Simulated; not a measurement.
# Amorphous 92TeO₂–8Bi₂O₃ (mol %): pair distribution functions

Amorphous 92TeO₂–8Bi₂O₃ (mol %) at 6.03 g/cm³. 120 atoms were held at 1800 K for 1 ps with the machine-learned potential MACE-MP-0b2 and cooled to 300 K within 6.6 ps, a quench that leaves the atoms little time to order. After that cell and atoms were relaxed with PBEsol, which took the density from 5.69 to 6.03 g/cm³. g(r) compares the number of pairs at each distance with that of a uniform spread of atoms, here smoothed by 0.05 Å. Other pairs aren't drawn.

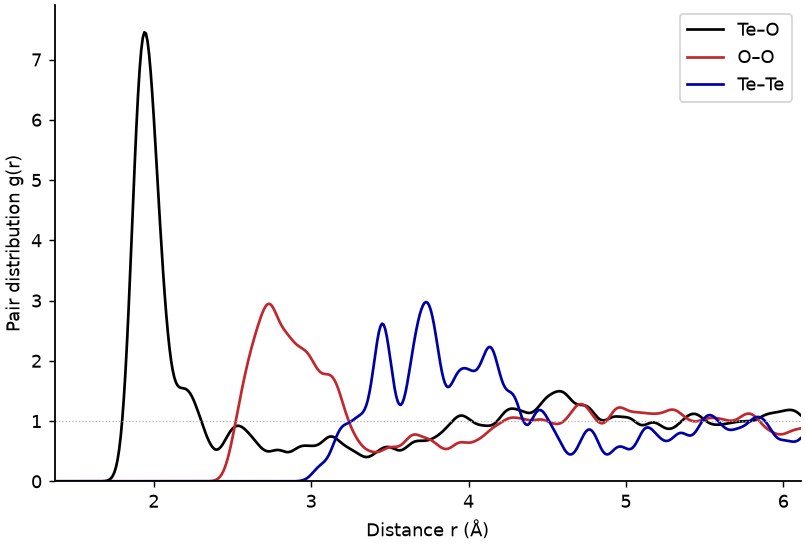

g(r) of Te–O peaks at 2.0 Å. Counted to 2.4 Å, a Te atom has 3.9 O neighbours on average, and 0.1 Å less or more makes that 3.7 or 4.1. The curves end at 6.1 Å, half the width of the periodic box.

Unless a measurement is named, the values are calculated.

Measured cost: 61 min on 4 threads of Intel Xeon Platinum 8259CL at 2.50GHz (Skylake/Cascade Lake), shared host (cell relaxation, PBEsol, Bi6Te35O79, 120 atoms, k-mesh 1×1×1, cutoff 420 eV).
